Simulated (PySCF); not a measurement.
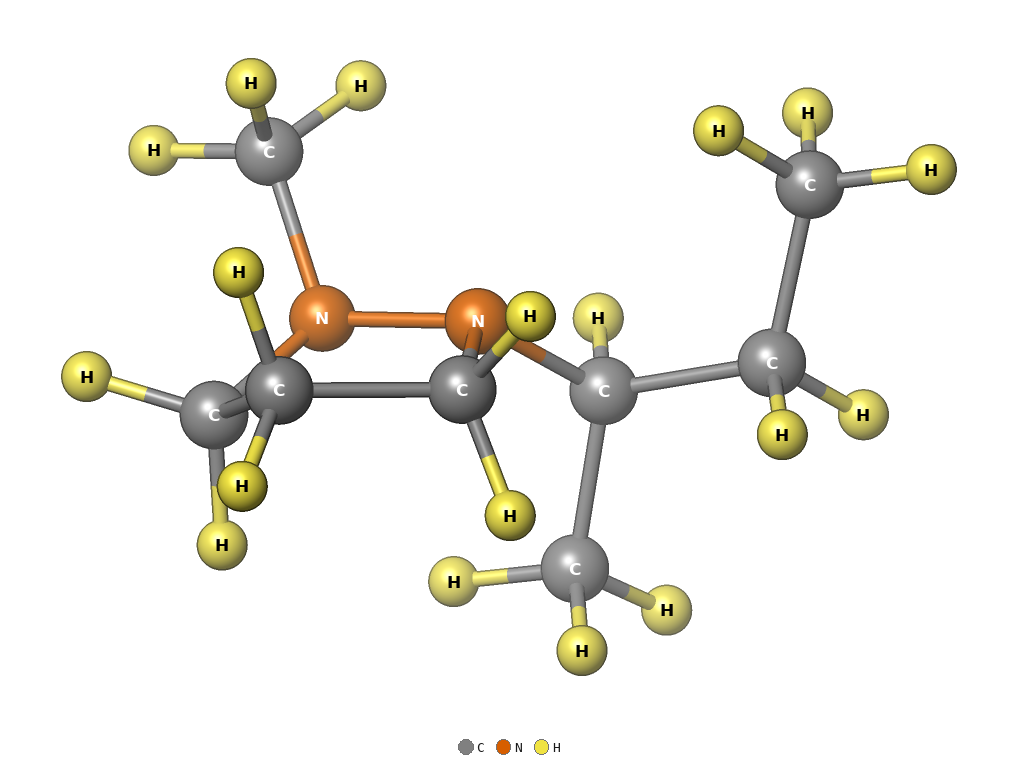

Distant atoms are faded towards the background colour. The geometry was computed by an optimisation with PBE0-D3(BJ)/def2-SVP. No frequency run is at hand to confirm it as a minimum.

### List the symmetry elements and name the point group.

It has no symmetry element but the identity, so the point group is C1. The group has 1 operation. The geometry is chiral, and symmetry allows a dipole moment.

Time and hardware: the PBE0-D3(BJ)/def2-SVP geometry optimisation behind this (28 atoms in its input) needed 6.7 min of wall time on one thread of Arm Neoverse N1, with a peak memory of 0.98 GiB. The host was shared with other jobs.
